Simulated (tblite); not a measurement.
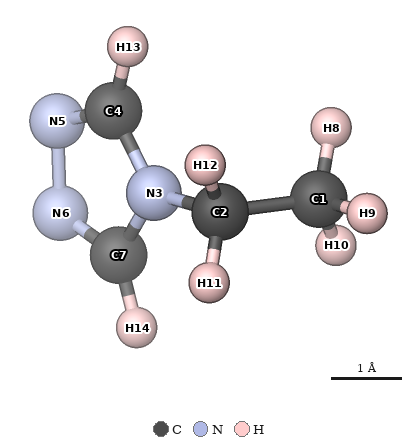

The starting structure (ball-and-stick view, seen at a tilt; atoms are numbered from 1 in the order of the input). Bond lengths as drawn: C–C 1.52 Å, C–H 1.08 to 1.10 Å, C–N 1.31 to 1.46 Å and N–N 1.38 Å.

# Geometry relaxation, with input and output: C4H7N3 (part 1 of 2)

- system: C4H7N3, SMILES CCn1cnnc1
- method: GFN2-xTB geometry optimisation, gas phase (tblite 0.8.0)

### Output
```
step      E/eV     max force
  0    -568.48894    1.865
  1    -568.56649    0.709
  2    -568.58431    0.389
  3    -568.59424    0.241
  4    -568.59659    0.157
  5    -568.59728    0.073
  6    -568.59784    0.070
  7    -568.59868    0.085
  8    -568.59911    0.053
  9    -568.59936    0.038
 10    -568.59952    0.045
 11    -568.59967    0.038
 12    -568.59980    0.031
 13    -568.59991    0.030
 14    -568.60003    0.028
 15    -568.60016    0.030
 16    -568.60029    0.036
 17    -568.60044    0.032
 18    -568.60063    0.044
 19    -568.60086    0.044
 20    -568.60106    0.041
 21    -568.60118    0.038
 22    -568.60126    0.028
 23    -568.60132    0.019
 24    -568.60137    0.017
 25    -568.60140    0.012
 26    -568.60142    0.010
```

### Trajectory as extended XYZ (Å, eV, eV/Å), 27 frames, from step=0 to step=26
```
14
Properties=species:S:1:pos:R:3:forces:R:3 step=0 energy=-568.48894
C    -1.7929   -0.1692    0.3198   -0.5210  -0.0130   0.4630
C    -0.7434    0.4117   -0.6092    0.5620  -0.2370   0.1940
N     0.6072    0.0844   -0.1562   -1.6160   0.6200  -0.6940
C     1.3808    0.8319    0.6639    1.1420  -0.8310   0.3400
N     2.5360    0.2183    0.8348   -0.8070  -0.6630  -0.9660
N     2.5040   -0.9347    0.0729   -0.2450   1.0330   0.5880
C     1.3378   -0.9935   -0.5178    0.8770   0.0690   0.5820
H    -1.6889    0.2287    1.3427    0.0280  -0.1280  -0.4310
H    -2.7951    0.0917   -0.0416    0.2730  -0.0370   0.0810
H    -1.7355   -1.2592    0.3773    0.1110   0.1790  -0.0670
H    -0.8625    0.0144   -1.6174   -0.0310  -0.0460  -0.0770
H    -0.8271    1.4952   -0.6484   -0.0400   0.1690   0.0040
H     1.0780    1.7596    1.1371    0.1440  -0.4570  -0.2820
H     1.0010   -1.7796   -1.1801    0.1210   0.3420   0.2660
14
Properties=species:S:1:pos:R:3:forces:R:3 step=1 energy=-568.56649
C    -1.8003   -0.1694    0.3265   -0.1100  -0.0460   0.0480
C    -0.7353    0.4084   -0.6064   -0.3670   0.0790  -0.0370
N     0.5841    0.0932   -0.1661    0.5170  -0.0510  -0.0130
C     1.3971    0.8200    0.6687   -0.6920  -0.0700  -0.1390
N     2.5245    0.2088    0.8210    0.3680  -0.2060  -0.0410
N     2.5005   -0.9200    0.0813    0.1620   0.0850   0.1600
C     1.3504   -0.9926   -0.5095   -0.4210   0.3110   0.0910
H    -1.6885    0.2269    1.3366    0.0270  -0.0190  -0.1120
H    -2.7912    0.0911   -0.0405    0.0460   0.0190   0.0170
H    -1.7340   -1.2566    0.3764    0.0750   0.0900  -0.0300
H    -0.8630    0.0137   -1.6185   -0.0520  -0.0250  -0.0050
H    -0.8277    1.4976   -0.6483   -0.0550   0.0190   0.0010
H     1.0801    1.7531    1.1331    0.2740  -0.5400  -0.2670
H     1.0027   -1.7748   -1.1763    0.2260   0.3530   0.3250
14
Properties=species:S:1:pos:R:3:forces:R:3 step=2 energy=-568.58431
C    -1.8028   -0.1700    0.3280    0.0110  -0.0180  -0.0490
C    -0.7389    0.4089   -0.6065   -0.1970   0.0350  -0.0070
N     0.5875    0.0938   -0.1676    0.0990   0.0470  -0.0630
C     1.3905    0.8175    0.6676   -0.1290  -0.2590  -0.0720
N     2.5276    0.2048    0.8186    0.0290   0.1180   0.0480
N     2.5021   -0.9169    0.0845    0.0030  -0.0800  -0.0260
C     1.3467   -0.9884   -0.5072   -0.0870   0.1530   0.1140
H    -1.6881    0.2264    1.3343    0.0250   0.0120  -0.0160
H    -2.7901    0.0913   -0.0401   -0.0350   0.0280   0.0010
H    -1.7328   -1.2551    0.3759    0.0630   0.0280  -0.0210
H    -0.8637    0.0133   -1.6187   -0.0600  -0.0200   0.0080
H    -0.8285    1.4982   -0.6483   -0.0610   0.0140   0.0030
H     1.0839    1.7452    1.1291    0.1730  -0.3120  -0.1550
H     1.0059   -1.7695   -1.1716    0.1650   0.2530   0.2350
14
Properties=species:S:1:pos:R:3:forces:R:3 step=3 energy=-568.59424
C    -1.8041   -0.1707    0.3281    0.0380   0.0240  -0.0600
C    -0.7441    0.4096   -0.6065   -0.0060   0.0190  -0.0250
N     0.5889    0.0960   -0.1706   -0.2140   0.0380  -0.1030
C     1.3866    0.8094    0.6660    0.0920  -0.0610   0.0490
N     2.5284    0.2052    0.8175   -0.0090   0.1010   0.0800
N     2.5024   -0.9162    0.0859   -0.0270  -0.1010  -0.0620
C     1.3445   -0.9832   -0.5028    0.1090  -0.0120   0.0540
H    -1.6874    0.2263    1.3325    0.0190   0.0240   0.0300
H    -2.7901    0.0920   -0.0398   -0.0690   0.0200  -0.0010
H    -1.7307   -1.2536    0.3751    0.0490  -0.0330  -0.0170
H    -0.8654    0.0126   -1.6187   -0.0690  -0.0100   0.0150
H    -0.8302    1.4990   -0.6482   -0.0730   0.0120   0.0020
H     1.0895    1.7344    1.1236    0.0830  -0.1050  -0.0510
H     1.0110   -1.7612   -1.1640    0.0770   0.0840   0.0880
14
Properties=species:S:1:pos:R:3:forces:R:3 step=4 energy=-568.59659
C    -1.8042   -0.1705    0.3273    0.0070   0.0200  -0.0290
C    -0.7460    0.4102   -0.6070   -0.0060   0.0260  -0.0480
N     0.5862    0.0971   -0.1734   -0.0350   0.0100   0.0050
C     1.3859    0.8063    0.6663    0.1240  -0.0960  -0.0080
N     2.5292    0.2061    0.8182   -0.0700   0.0370   0.0370
N     2.5024   -0.9172    0.0857    0.0010  -0.0320  -0.0060
C     1.3452   -0.9815   -0.5005    0.0670  -0.0030   0.0200
H    -1.6868    0.2266    1.3322    0.0150   0.0180   0.0180
H    -2.7911    0.0925   -0.0397   -0.0530   0.0080   0.0070
H    -1.7292   -1.2536    0.3745    0.0400  -0.0240  -0.0190
H    -0.8672    0.0122   -1.6185   -0.0750  -0.0060  -0.0010
H    -0.8321    1.4995   -0.6482   -0.0760   0.0180  -0.0040
H     1.0930    1.7286    1.1207    0.0270   0.0470   0.0280
H     1.0142   -1.7569   -1.1599    0.0340  -0.0220   0.0000
14
Properties=species:S:1:pos:R:3:forces:R:3 step=5 energy=-568.59728
C    -1.8043   -0.1701    0.3267   -0.0100   0.0080  -0.0070
C    -0.7469    0.4109   -0.6079    0.0080   0.0170  -0.0200
N     0.5856    0.0975   -0.1739   -0.0130  -0.0090   0.0000
C     1.3870    0.8041    0.6661    0.0120   0.0430   0.0200
N     2.5287    0.2067    0.8190    0.0200  -0.0410   0.0310
N     2.5026   -0.9179    0.0858    0.0180  -0.0070   0.0210
C     1.3460   -0.9809   -0.4997    0.0320  -0.0220  -0.0130
H    -1.6864    0.2269    1.3323    0.0120   0.0100  -0.0030
H    -2.7922    0.0928   -0.0395   -0.0320  -0.0010   0.0140
H    -1.7281   -1.2540    0.3740    0.0330   0.0010  -0.0210
H    -0.8689    0.0120   -1.6184   -0.0700  -0.0050  -0.0160
H    -0.8339    1.4999   -0.6482   -0.0690   0.0220  -0.0090
H     1.0944    1.7277    1.1204    0.0320   0.0250   0.0190
H     1.0156   -1.7561   -1.1588    0.0270  -0.0390  -0.0150
14
Properties=species:S:1:pos:R:3:forces:R:3 step=6 energy=-568.59784
C    -1.8044   -0.1698    0.3262   -0.0190   0.0000   0.0090
C    -0.7473    0.4116   -0.6089   -0.0060   0.0070  -0.0040
N     0.5849    0.0975   -0.1742    0.0480  -0.0100   0.0110
C     1.3879    0.8036    0.6664   -0.0330   0.0490   0.0060
N     2.5288    0.2063    0.8201    0.0310  -0.0600   0.0170
N     2.5031   -0.9185    0.0862    0.0210   0.0090   0.0370
C     1.3471   -0.9810   -0.4995   -0.0100  -0.0100  -0.0230
H    -1.6859    0.2273    1.3324    0.0090   0.0020  -0.0220
H    -2.7935    0.0930   -0.0392   -0.0090  -0.0080   0.0200
H    -1.7268   -1.2542    0.3733    0.0260   0.0220  -0.0200
H    -0.8713    0.0118   -1.6187   -0.0580   0.0000  -0.0190
H    -0.8362    1.5006   -0.6484   -0.0550   0.0180  -0.0130
H     1.0959    1.7277    1.1205    0.0300   0.0230   0.0190
H     1.0170   -1.7564   -1.1583    0.0250  -0.0420  -0.0190
14
Properties=species:S:1:pos:R:3:forces:R:3 step=7 energy=-568.59868
C    -1.8050   -0.1691    0.3254   -0.0140  -0.0070   0.0200
C    -0.7481    0.4130   -0.6106   -0.0170  -0.0080   0.0210
N     0.5849    0.0974   -0.1745    0.0760   0.0010  -0.0020
C     1.3893    0.8032    0.6669   -0.0690   0.0490  -0.0010
N     2.5291    0.2048    0.8225    0.0290  -0.0540   0.0030
N     2.5041   -0.9196    0.0875    0.0000   0.0150   0.0400
C     1.3489   -0.9814   -0.4994   -0.0430   0.0060  -0.0220
H    -1.6849    0.2281    1.3320    0.0030  -0.0080  -0.0360
H    -2.7959    0.0930   -0.0381    0.0230  -0.0200   0.0250
H    -1.7240   -1.2540    0.3717    0.0100   0.0420  -0.0170
H    -0.8767    0.0115   -1.6196   -0.0280   0.0120  -0.0090
H    -0.8416    1.5021   -0.6491   -0.0230  -0.0030  -0.0190
H     1.0992    1.7282    1.1212    0.0270   0.0090   0.0110
H     1.0200   -1.7578   -1.1580    0.0240  -0.0340  -0.0170
14
Properties=species:S:1:pos:R:3:forces:R:3 step=8 energy=-568.59911
C    -1.8055   -0.1688    0.3252    0.0030  -0.0050   0.0150
C    -0.7488    0.4137   -0.6114   -0.0130  -0.0120   0.0220
N     0.5855    0.0976   -0.1749    0.0470   0.0170  -0.0180
C     1.3897    0.8034    0.6673   -0.0460   0.0210  -0.0030
N     2.5293    0.2033    0.8241    0.0010  -0.0230   0.0010
N     2.5046   -0.9202    0.0888   -0.0170   0.0040   0.0280
C     1.3498   -0.9816   -0.4996   -0.0430   0.0060  -0.0170
H    -1.6842    0.2284    1.3312    0.0010  -0.0070  -0.0250
H    -2.7971    0.0927   -0.0370    0.0290  -0.0220   0.0220
H    -1.7220   -1.2532    0.3704    0.0010   0.0330  -0.0100
H    -0.8806    0.0115   -1.6202   -0.0060   0.0190   0.0060
H    -0.8454    1.5030   -0.6498    0.0000  -0.0180  -0.0180
H     1.1017    1.7289    1.1219    0.0200   0.0050   0.0080
H     1.0223   -1.7592   -1.1581    0.0220  -0.0190  -0.0100
14
Properties=species:S:1:pos:R:3:forces:R:3 step=9 energy=-568.59936
C    -1.8056   -0.1686    0.3252    0.0170  -0.0010   0.0050
C    -0.7493    0.4139   -0.6115   -0.0030  -0.0060   0.0100
N     0.5862    0.0982   -0.1756    0.0060   0.0230  -0.0300
C     1.3896    0.8036    0.6675   -0.0130  -0.0010  -0.0040
N     2.5291    0.2022    0.8252   -0.0220   0.0020   0.0040
N     2.5044   -0.9206    0.0900   -0.0340  -0.0100   0.0110
C     1.3498   -0.9817   -0.5000   -0.0180   0.0090  -0.0020
H    -1.6837    0.2286    1.3304    0.0020  -0.0020  -0.0020
H    -2.7973    0.0921   -0.0360    0.0200  -0.0180   0.0150
H    -1.7209   -1.2523    0.3694   -0.0020   0.0090  -0.0040
H    -0.8830    0.0119   -1.6204    0.0070   0.0190   0.0130
H    -0.8476    1.5031   -0.6506    0.0110  -0.0210  -0.0140
H     1.1035    1.7294    1.1225    0.0130   0.0050   0.0050
H     1.0241   -1.7604   -1.1583    0.0170  -0.0080  -0.0070
14
Properties=species:S:1:pos:R:3:forces:R:3 step=10 energy=-568.59952
C    -1.8053   -0.1686    0.3253    0.0220   0.0010   0.0010
C    -0.7497    0.4139   -0.6113    0.0060   0.0010  -0.0040
N     0.5868    0.0989   -0.1766   -0.0230   0.0240  -0.0300
C     1.3893    0.8039    0.6676    0.0100  -0.0120  -0.0050
N     2.5286    0.2016    0.8258   -0.0340   0.0130   0.0090
N     2.5036   -0.9210    0.0910   -0.0290  -0.0170   0.0060
C     1.3495   -0.9816   -0.5003   -0.0070   0.0010  -0.0020
H    -1.6834    0.2286    1.3299    0.0050   0.0020   0.0170
H    -2.7971    0.0915   -0.0351    0.0080  -0.0110   0.0070
H    -1.7202   -1.2516    0.3688   -0.0010  -0.0120   0.0020
H    -0.8843    0.0125   -1.6203    0.0100   0.0120   0.0090
H    -0.8487    1.5028   -0.6514    0.0140  -0.0110  -0.0100
H     1.1048    1.7299    1.1230    0.0060   0.0050   0.0020
H     1.0255   -1.7613   -1.1587    0.0120   0.0040  -0.0020
14
Properties=species:S:1:pos:R:3:forces:R:3 step=11 energy=-568.59967
C    -1.8047   -0.1685    0.3255    0.0180  -0.0010   0.0010
C    -0.7499    0.4139   -0.6113    0.0080   0.0100  -0.0160
N     0.5870    0.1000   -0.1781   -0.0290   0.0120  -0.0220
C     1.3888    0.8040    0.6676    0.0170  -0.0090  -0.0070
N     2.5277    0.2011    0.8266   -0.0310   0.0070   0.0120
N     2.5024   -0.9216    0.0920   -0.0290  -0.0170   0.0000
C     1.3488   -0.9814   -0.5006    0.0110   0.0050   0.0080
H    -1.6830    0.2287    1.3298    0.0090   0.0040   0.0280
H    -2.7966    0.0906   -0.0341   -0.0020  -0.0040   0.0000
H    -1.7197   -1.2512    0.3682    0.0030  -0.0270   0.0070
H    -0.8852    0.0133   -1.6200    0.0100   0.0010  -0.0020
H    -0.8494    1.5023   -0.6522    0.0120   0.0060  -0.0050
H     1.1061    1.7304    1.1234    0.0000   0.0050  -0.0020
H     1.0269   -1.7620   -1.1590    0.0030   0.0080  -0.0040
14
Properties=species:S:1:pos:R:3:forces:R:3 step=12 energy=-568.59980
C    -1.8039   -0.1686    0.3258    0.0090  -0.0040   0.0050
C    -0.7500    0.4141   -0.6114    0.0060   0.0130  -0.0190
N     0.5870    0.1012   -0.1797   -0.0220   0.0060  -0.0080
C     1.3884    0.8042    0.6673    0.0130  -0.0020  -0.0090
N     2.5265    0.2006    0.8274   -0.0210  -0.0020   0.0150
N     2.5008   -0.9224    0.0930   -0.0060  -0.0130   0.0090
C     1.3482   -0.9811   -0.5008    0.0020  -0.0050  -0.0030
H    -1.6825    0.2287    1.3301    0.0120   0.0010   0.0260
H    -2.7961    0.0897   -0.0332   -0.0050   0.0000  -0.0020
H    -1.7192   -1.2512    0.3679    0.0080  -0.0280   0.0110
H    -0.8857    0.0139   -1.6199    0.0060  -0.0080  -0.0140
H    -0.8496    1.5020   -0.6531    0.0080   0.0220  -0.0010
H     1.1072    1.7308    1.1237   -0.0060   0.0040  -0.0060
H     1.0282   -1.7625   -1.1593   -0.0030   0.0150  -0.0020
14
Properties=species:S:1:pos:R:3:forces:R:3 step=13 energy=-568.59991
C    -1.8030   -0.1687    0.3262    0.0000  -0.0070   0.0080
C    -0.7501    0.4145   -0.6119   -0.0030   0.0130  -0.0160
N     0.5868    0.1023   -0.1813    0.0010  -0.0070   0.0020
C     1.3881    0.8044    0.6669   -0.0030   0.0090  -0.0090
N     2.5250    0.2000    0.8285   -0.0030  -0.0170   0.0150
N     2.4993   -0.9233    0.0943   -0.0040  -0.0050   0.0110
C     1.3475   -0.9809   -0.5011    0.0070   0.0040   0.0050
H    -1.6819    0.2288    1.3309    0.0140  -0.0050   0.0140
H    -2.7957    0.0889   -0.0324   -0.0010   0.0020  -0.0010
H    -1.7185   -1.2517    0.3678    0.0120  -0.0160   0.0130
H    -0.8861    0.0144   -1.6201    0.0020  -0.0130  -0.0230
H    -0.8497    1.5022   -0.6539    0.0030   0.0300   0.0010
H     1.1081    1.7312    1.1239   -0.0100   0.0010  -0.0110
H     1.0293   -1.7626   -1.1597   -0.0130   0.0110  -0.0090
14
Properties=species:S:1:pos:R:3:forces:R:3 step=14 energy=-568.60003
C    -1.8021   -0.1690    0.3267   -0.0060  -0.0070   0.0070
C    -0.7503    0.4152   -0.6128   -0.0090   0.0080  -0.0090
N     0.5867    0.1034   -0.1830    0.0160  -0.0070   0.0110
C     1.3877    0.8047    0.6663   -0.0120   0.0120  -0.0050
N     2.5234    0.1991    0.8299    0.0080  -0.0220   0.0150
N     2.4976   -0.9244    0.0957    0.0140   0.0000   0.0200
C     1.3470   -0.9806   -0.5013   -0.0080  -0.0040  -0.0060
H    -1.6809    0.2288    1.3319    0.0140  -0.0120  -0.0040
H    -2.7953    0.0881   -0.0316    0.0050   0.0010   0.0040
H    -1.7176   -1.2525    0.3680    0.0150   0.0020   0.0130
H    -0.8865    0.0147   -1.6207   -0.0020  -0.0120  -0.0230
H    -0.8498    1.5029   -0.6548   -0.0020   0.0270   0.0020
H     1.1089    1.7316    1.1238   -0.0140   0.0000  -0.0150
H     1.0302   -1.7625   -1.1603   -0.0180   0.0140  -0.0090
```

The GFN2-xTB geometry optimisation behind this (14 atoms in its input) needed 0.12 s on one thread of Arm Neoverse V1, with a peak memory of 0.18 GiB. The host was shared, so the time is rough.
